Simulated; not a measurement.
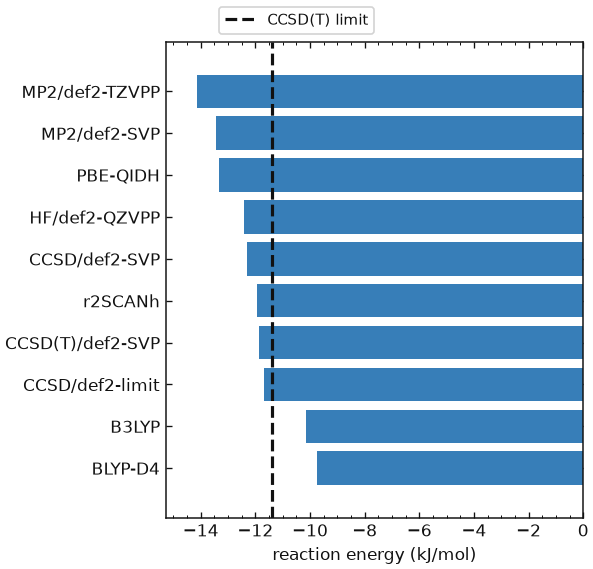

Electronic reaction energy of BNH₂BrF (NB(F)Br) + CH₂BFS (FB1CS1) → BBrF₂ (FB(F)Br) + CH₄BNS (NB1CS1) (SMILES in brackets) at several levels (functionals in def2-TZVPP unless a basis is named), isolated molecules at PBE0-D4 triple-zeta geometries, minima by their frequencies, no zero-point or thermal terms. The line is frozen-core CCSD(T) at the basis limit (MP2 extrapolated from triple and quadruple zeta, plus CCSD(T) less MP2 in a smaller set). PBE-QIDH holds a correlation term that converges slowly with the basis, so part of the distance to the limit is basis error. No dispersion term is added to PBE-QIDH, r2SCANh and B3LYP. The distance of MP2/def2-TZVPP, MP2/def2-SVP, CCSD/def2-SVP and CCSD(T)/def2-SVP to the limit includes basis error.

### What range do the values span, the line included?

From −14.1 kJ/mol (MP2/def2-TZVPP) to −9.7 kJ/mol (BLYP-D4).

### What do zero-point energy and temperature add?

Zero-point change 0.4 kJ/mol; at 298.15 K and 1 bar the CCSD(T) limit plus thermal terms gives an enthalpy of reaction of −11.0 and a free energy of −9.2 kJ/mol (harmonic PBE0-D4 modes, ideal gas).

Note: no scalar relativity up to krypton; outer-core shells are correlated without core-valence functions, which makes the correlated values less sure.
